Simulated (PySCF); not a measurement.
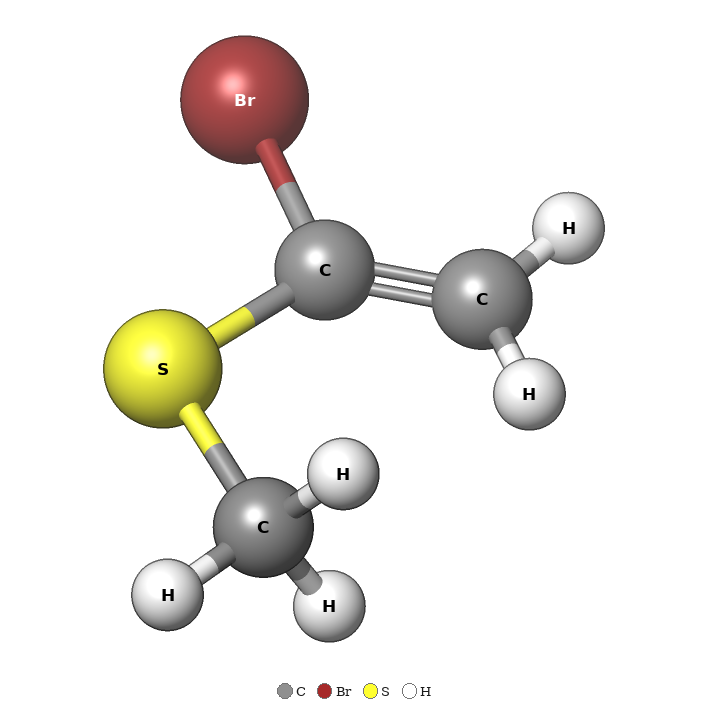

The picture shows a molecular structure as a ball-and-stick model. Double and triple bonds are drawn as two and three sticks.

The computed structure is the end point of a GFN2-xTB optimisation. No frequency run is at hand to confirm it as a minimum.

What is the molecular formula?

Answer. C3H5BrS, 10 atoms: 3 carbon, 5 hydrogen, 1 bromine and 1 sulfur.

Count the bonded pairs by element.

Answer. 5 C–H, 2 C–S, 1 C–C, 1 C–Br.

The parts below concern this one geometry. Atoms keep their numbers from picture to picture.

Dipole moment

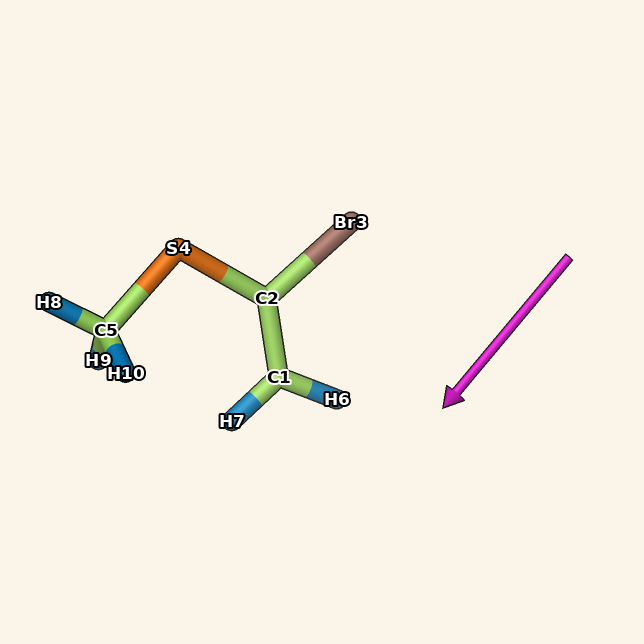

The arrow beside the molecule shows the direction of the dipole moment, from the negative to the positive end (its length means nothing). No frequency run is at hand to confirm it as a minimum. Level of theory: PBE0/pcSseg-1, gas phase (PySCF 2.14.0).

How large is the dipole moment?

Answer. 2.62 D; it points from the side of Br3 to the side of H8, H9, H10 (the outermost atoms at the two ends).

Charges

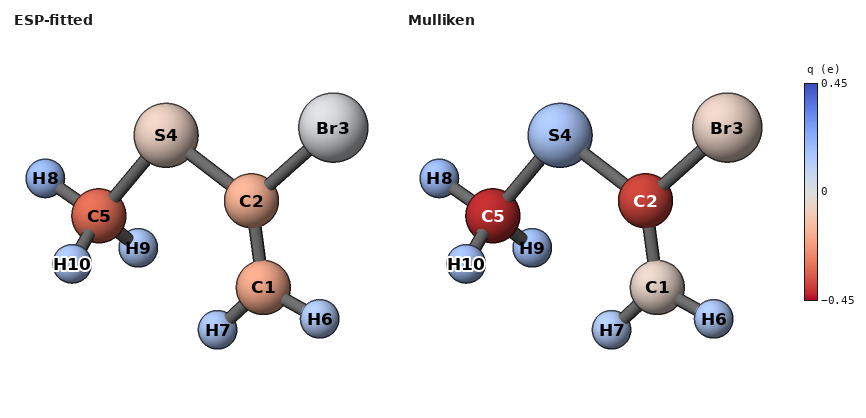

Atomic charges of one calculation by 2 schemes, on one colour scale. No frequency run is at hand to confirm it as a minimum. Method: PBE0/pcSseg-1 (PySCF 2.14.0).

Which scheme gives the most polar picture (largest mean size of the charges)?

Answer. The Mulliken charges are the largest in size here.

On which atom do the schemes disagree most?

Answer. On C2 (from −0.38 to −0.17 e); S4 (from −0.06 to 0.14 e).

List the charges (e), one line for each set of equivalent atoms. Atoms whose distances differ by more than 0.02 Å in this geometry are listed apart.

| atom | ESP-fitted | Mulliken |
| --- | --- | --- |
| C1 | −0.18 | −0.04 |
| C2 | −0.17 | −0.38 |
| Br3 | 0.01 | −0.05 |
| S4 | −0.06 | 0.14 |
| C5 | −0.31 | −0.41 |
| H6 | 0.12 | 0.13 |
| H7 | 0.14 | 0.12 |
| H8 | 0.17 | 0.17 |
| H9 | 0.13 | 0.16 |
| H10 | 0.14 | 0.16 |

Quadrupole coupling

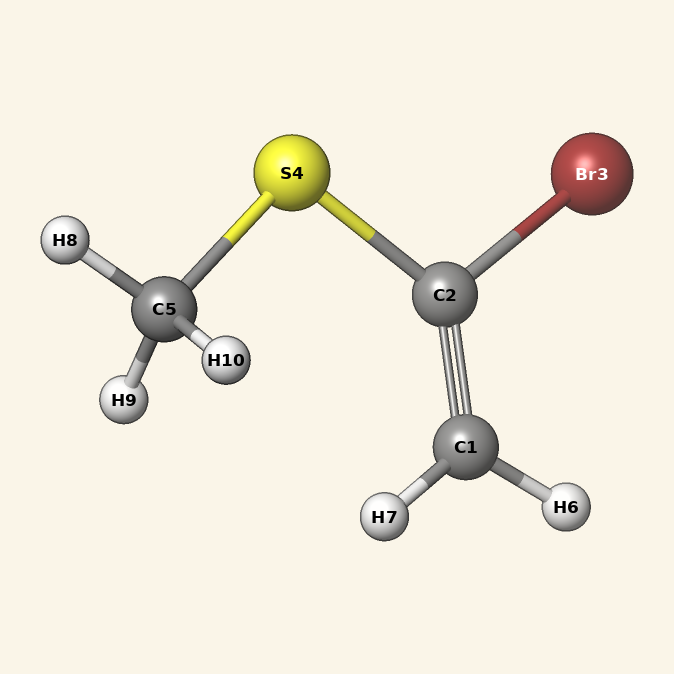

No frequency run is at hand to confirm it as a minimum. Electric field gradients from the ground-state density, PBE0/pcSseg-1 (PySCF 2.14.0), non-relativistic apart from any core potentials.

Give the largest field-gradient component, the quadrupole coupling constant and the asymmetry for 79Br at Br3 (Q = 313 mb), 33S at S4 (Q = −67.81 mb).

| atom | V_zz (a.u.) | e²qQ/h (MHz) | η |
| --- | --- | --- | --- |
| Br3 | 8.105 | 596.1 | 0.03 |
| S4 | −2.827 | 45.0 | 0.78 |

NMR shielding

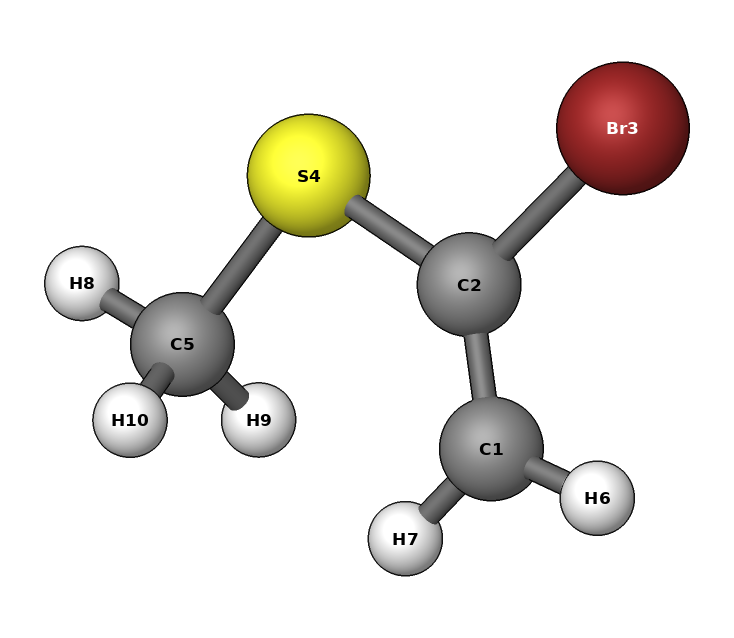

No frequency run is at hand to confirm it as a minimum. Method: GIAO PBE0/pcSseg-1 NMR shielding, non-relativistic, gas phase (PySCF 2.14.0). Principal shieldings σ11 ≤ σ22 ≤ σ33, span Ω = σ33 − σ11, skew κ = 3(σiso − σ22)/Ω.

Which C atom has the most anisotropic shielding?

Answer. C1, with a span of 184 ppm.

Give the shielding tensors of the C atoms.

```csv
atom,σ11,σ22,σ33,σiso,Ω,κ
C1,−28.1,91.5,156.0,73.1,184.1,−0.30
C2,−66.7,65.3,97.2,32.0,163.9,−0.61
C5,151.3,157.7,183.9,164.3,32.6,0.61
```

Shieldings and span in ppm.

Mulliken values depend strongly on the basis set and can even reverse the polarity of a bond. The geometry is semi-empirical. Around Br such bond lengths and angles can be off by a tenth of an ångström or more and by several degrees, and values that hang on the shape move with them.

The PBE0/pcSseg-1 NMR shielding run behind this (10 atoms in its input) took 15 s of wall time on one thread (processor not recorded).
